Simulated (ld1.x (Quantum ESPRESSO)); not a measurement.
# B: generating and testing a PAW potential

Task: generate the file, and judge it by its errors in other configurations, its logarithmic derivatives, its ghosts and its cutoff.

The numbers are computed with ld1.x (Quantum ESPRESSO) 7.5 (PBE, scalar-relativistic, spin-unpolarised reference atom).

### 1 Starting point

Typed settings, in words:

```
element                 : boron (B, Z = 5)
type                    : PAW
frozen core             : [He]
valence charge          : 3
reference configuration : 2s2 2p1
partial waves           : 2s (bound): rcut 1.14, rcutus 1.50 bohr; 2s channel at -0.2 Ry: rcut 1.14, rcutus 1.50 bohr; 2p (bound): rcut 2.64, rcutus 2.92 bohr; 2p channel at 1.75 Ry: rcut 2.64, rcutus 2.92 bohr; 3d channel at 0.25 Ry: rcut 2.68, rcutus 2.92 bohr
local potential         : all-electron potential smoothed inside 1.70 bohr (lloc = -1)
core correction         : Bessel-smoothed model core, default radius (core density twice the valence density)
augmentation charge     : BESSEL, radius 1.22 bohr
```

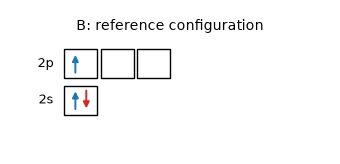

The outer shells as boxes. The arrows follow Hund's rule for the drawing; the calculation itself is spin-unpolarised.

### 2 Generating the potential

File B.in:

```
 &input
   title='B', zed=5., rel=1, dft='PBE', iswitch=3,
   config='[He] 2s2 2p1 3d-2',
   nld=3, rlderiv=3.15, eminld=-3.0, emaxld=5.0, deld=0.02
 /
 &inputp
   pseudotype=3, lpaw=.true., tm=.true., lloc=-1, rcloc=1.70,
   nlcc=.true., new_core_ps=.true.,
   which_augfun='BESSEL', rmatch_augfun=1.22,
   file_pseudopw='B.UPF', file_wfcaegen='ae.wfc', file_wfcncgen='nc.wfc', file_beta='beta', file_chi='chi', file_wfcusgen='us.wfc'
 /
5
2S  1  0   2.00   0.00  1.14  1.50  0.0
2S  1  0   0.00  -0.20  1.14  1.50  0.0
2P  2  1   1.00   0.00  2.64  2.92  0.0
2P  2  1   0.00   1.75  2.64  2.92  0.0
3D  3  2  -2.00   0.25  2.68  2.92  0.0
 &test
   configts(1)='2s2 2p1'
 /
```

Started as:

```
$ ld1.x < B.in > B.out
```

What the program wrote to B.out (without the banner and most projector matrices):

```text
     Program LD1 v.7.5

     !!!!!!!!!!!!!!!!!!! WARNING !!!!!!!!!!!!!!!!!!!!!!!
     Message from routine ld1_readin:
     US requires at least two energies per channel 3D
     !!!!!!!!!!!!!!!!!!!!!!!!!!!!!!!!!!!!!!!!!!!!!!!!!!!
     --------------------------- All-electron run ----------------------------

     B
     scalar relativistic calculation

     atomic number is  5.00
     dft =PBE   lsd =0 sic =0 latt =0  beta=0.20 tr2=1.0E-14
     Exchange-correlation= PBE
                           (   1   4   3   4   0   0   0)
     mesh =1059 r(mesh) = 101.04461 a.u. xmin = -7.00 dx = 0.01250
     1 Ry =  13.60569312 eV, c = 137.03599908

     n l     nl                  e(Ry)          e(Ha)          e(eV)
     1 0     1S 1( 2.00)       -13.2731        -6.6366      -180.5900
     2 0     2S 1( 2.00)        -0.6941        -0.3470        -9.4431
     2 1     2P 1( 1.00)        -0.2651        -0.1326        -3.6070

     final scf error:  7.5E-15 reached in  32 iterations

     Etot =     -49.206684 Ry,     -24.603342 Ha,    -669.491037 eV

     Ekin =      49.037301 Ry,      24.518651 Ha,     667.186471 eV
     Encl =    -113.771076 Ry,     -56.885538 Ha,   -1547.934352 eV
     Eh   =      23.125741 Ry,      11.562870 Ha,     314.641731 eV
     Exc  =      -7.598649 Ry,      -3.799325 Ha,    -103.384887 eV

     normalization and overlap integrals

     s(1S/1S) =  1.000000  <r> =   0.3294  <r2> =    0.1474  r(max) =   0.2103
     s(2S/2S) =  1.000000  <r> =   1.9516  <r2> =    4.5978  r(max) =   1.5152
     s(2P/2P) =  1.000000  <r> =   2.3015  <r2> =    6.8902  r(max) =   1.5731

     ------------------------ End of All-electron run ------------------------

     --------------------- Generating PAW atomic setup --------------------

      Generating local potential from pseudized AE potential:
      Matching radius rcloc =   1.7000

      Local pseudo, rcloc= 1.717 Estimated cut-off energy=     8.12 Ry

      Computing core charge for nlcc:

       r > 0.69 : true rho core
      Core charge pseudized with two Bessel functions
      Integrated core pseudo-charge :   1.00
      Wfc-us  2S rcutus= 1.515  Estimated cut-off energy=    19.34 Ry
      Wfc-us  2S rcutus= 1.515  Estimated cut-off energy=    20.23 Ry
      Wfc-us  2P rcutus= 2.902  Estimated cut-off energy=     9.39 Ry
      Wfc-us  2P rcutus= 2.902  Estimated cut-off energy=     8.92 Ry
      Wfc-us  3D rcutus= 2.902  Estimated cut-off energy=    12.34 Ry

     Required augmentation: BESSEL   radius:    1.220000
     Suggested rho cutoff for augmentation:  66.15 Ry

     Estimated PAW energy =  -10.967327 Ryd

     The PAW screened D coefficients
     0.57131     0.50370     0.00000     0.00000     0.00000
     0.50370     0.44424     0.00000     0.00000     0.00000
     0.00000     0.00000    -0.18334    -0.00880     0.00000
     0.00000     0.00000    -0.00880     0.27292     0.00000
     0.00000     0.00000     0.00000     0.00000    -0.00204

     The PAW descreened D coefficients (US)
     0.38952     0.33783     0.00000     0.00000     0.00000
     0.33783     0.29290     0.00000     0.00000     0.00000
     0.00000     0.00000     0.71270     0.86395     0.00000
     0.00000     0.00000     0.86395     0.78027     0.00000
     0.00000     0.00000     0.00000     0.00000    -0.00874

     ------------------- End of pseudopotential generation -------------------

     [... the all-electron block is printed once more ...]


     Computing logarithmic derivative in   3.14820
     Computing logarithmic derivative in   3.14820
     Computing the partial wave expansion
     R is outside the sphere for l=    0 j= 0.00
     R is outside the sphere for l=    0 j= 0.00
     R is outside the sphere for l=    1 j= 0.00
     R is outside the sphere for l=    1 j= 0.00
     R is outside the sphere for l=    2 j= 0.00

     ---------------------- Testing the pseudopotential ----------------------

     B
     scalar relativistic calculation

     atomic number is  5.00   valence charge is  3.00
     dft = SLA  PW   PBX  PBC   lsd =0 sic =0 latt =0  beta=0.20 tr2=1.0E-14
     mesh =1059 r(mesh) = 101.04461 xmin = -7.00 dx = 0.01250

     n l     nl             e AE (Ry)        e PS (Ry)    De AE-PS (Ry)
     1 0     2S   1( 2.00)       -0.69405       -0.69406        0.00000
     2 1     2P   1( 1.00)       -0.26511       -0.26511        0.00000

     eps = 1.7E-15  iter =  3

     Etot =     -49.206684 Ry,     -24.603342 Ha,    -669.491037 eV
     Etotps =   -10.967333 Ry,      -5.483667 Ha,    -149.218172 eV

     Ekin =       5.649056 Ry,       2.824528 Ha,      76.859316 eV
     Encl =     -13.016685 Ry,      -6.508342 Ha,    -177.101019 eV
     Ehrt =       3.998944 Ry,       1.999472 Ha,      54.408410 eV
     Ecxc =      -7.598648 Ry,      -3.799324 Ha,    -103.384880 eV
     (Ecc =      -1.680626 Ry,      -0.840313 Ha,     -22.866086 eV)

     ---------------------- End of pseudopotential test ----------------------
```

It took 0.91 s on 1 thread of Neoverse-N1, shared host. This counts the later configuration tests of the new file too.

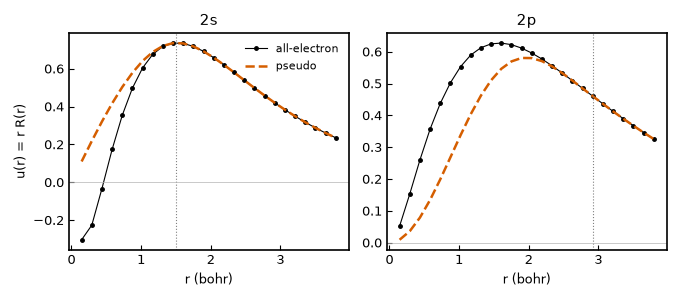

Bound waves of the atom and their pseudo partners (2s, 2p), with the matching radii dotted. The curves join 26 sampled radii.

### 3 Testing the new file in other configurations

File B.test.in:

```
 &input
   title='B', zed=5., rel=1, dft='PBE', iswitch=2,
   config='[He] 2s2 2p1 3d-2'
 /
 &test
   file_pseudo='B.UPF', nconf=8,
   configts(1)='2s2 2p1',
   configts(2)='2s2 2p0',
   configts(3)='2s1 2p0',
   configts(4)='2s2 2p0.5',
   configts(5)='2s0 2p3',
   configts(6)='2s2 2p1.3',
   configts(7)='2s1 2p2',
   configts(8)='2s1 2p1'
 /
```

Started as:

```
$ ld1.x < B.test.in > B.test.out
```

B.test.out, the pseudopotential blocks:

```text
     ---------------------- Testing the pseudopotential ----------------------

     B
     scalar relativistic calculation

     atomic number is  5.00   valence charge is  3.00
     dft =SLA  PW   PBX  PBC   lsd =0 sic =0 latt =0  beta=0.20 tr2=1.0E-14
     mesh =1059 r(mesh) = 101.04461 xmin = -7.00 dx = 0.01250

     n l     nl             e AE (Ry)        e PS (Ry)    De AE-PS (Ry)
     1 0     2S   1( 2.00)       -0.69405       -0.69406        0.00000
     2 1     2P   1( 1.00)       -0.26511       -0.26511        0.00000

     eps = 1.7E-15  iter =  3

     Etot =     -49.206684 Ry,     -24.603342 Ha,    -669.491038 eV
     Etotps =   -10.967333 Ry,      -5.483667 Ha,    -149.218172 eV

     Ekin =       5.649056 Ry,       2.824528 Ha,      76.859316 eV
     Encl =     -13.016685 Ry,      -6.508342 Ha,    -177.101019 eV
     Ehrt =       3.998944 Ry,       1.999472 Ha,      54.408410 eV
     Ecxc =      -7.598648 Ry,      -3.799324 Ha,    -103.384880 eV
     (Ecc =      -1.680626 Ry,      -0.840313 Ha,     -22.866086 eV)

     ---------------------- End of pseudopotential test ----------------------
```

7 tests gave no usable energy difference (2s2 2p0; 2s1 2p0; 2s2 2p0.5; 2s0 2p3; others); the test run stopped with "negative rho".

### 4 Scattering by logarithmic derivatives

Taken from the files of the generation run. The phase is arctan(r·u′/u) with u = r·R, unwrapped, with energies in Ry. A pole is an energy at which the radial function vanishes at the test radius. The pseudo phase is shifted by a multiple of π to meet the all-electron one at the reference energy. Levels narrower than the energy grid can be missing from the poles. Left out: d, where the overlap operator is not positive , so their phases aren't trusted. The last column is the largest difference on the grid between −1 and +1 Ry.

```tsv
channel	radius (bohr)	reference (Ry)	poles AE	poles PS	window around the reference with phases within 0.05 rad (Ry)	largest difference near zero (rad)
s	3.15	-0.69	-0.44, 3.38	-0.44, 3.37	the whole range	0.000
p	3.15	-0.27	0.05, 3.24	0.05, 3.13	below 3.9	0.007
```

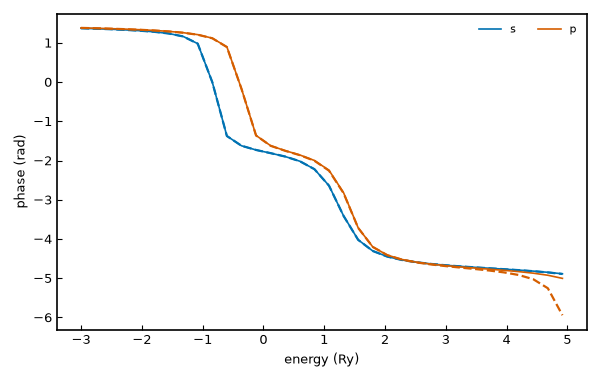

Phases by channel: all-electron solid, pseudo dashed.

### 5 Cutoff and ghost test in a Bessel basis

A separate test, outside the generator: the pseudo-atom's Hamiltonian at the reference potential is diagonalised in spherical Bessel functions j_l(qr) that vanish at 20 bohr, with q² up to the cutoff.

No cutoffs are read. The overlap operator is not positive in d (lowest eigenvalue -0.502), so the test is not defined there. The ghost test is not conclusive.

### 6 Summary of results

| quantity | value |
| --- | --- |
| cutoffs | not determined |
| bound ghosts | not determined |
| configuration tests | no usable energy difference |
| largest phase difference near zero energy, channels read | 0.007 rad |
| lowest eigenvalue of the overlap (Bessel basis) | -0.502 (d) |

In words: The overlap operator is not positive definite in d, so a plane-wave run would break down once the basis is large enough. The test run broke off, so later configurations gave nothing; no test gave an energy difference. No cutoffs are read. Ghosts could not be judged. Near zero energy the phases of the channels with partial waves that could be evaluated agree within 0.007 rad. All of this concerns the isolated atom, not yet a solid.
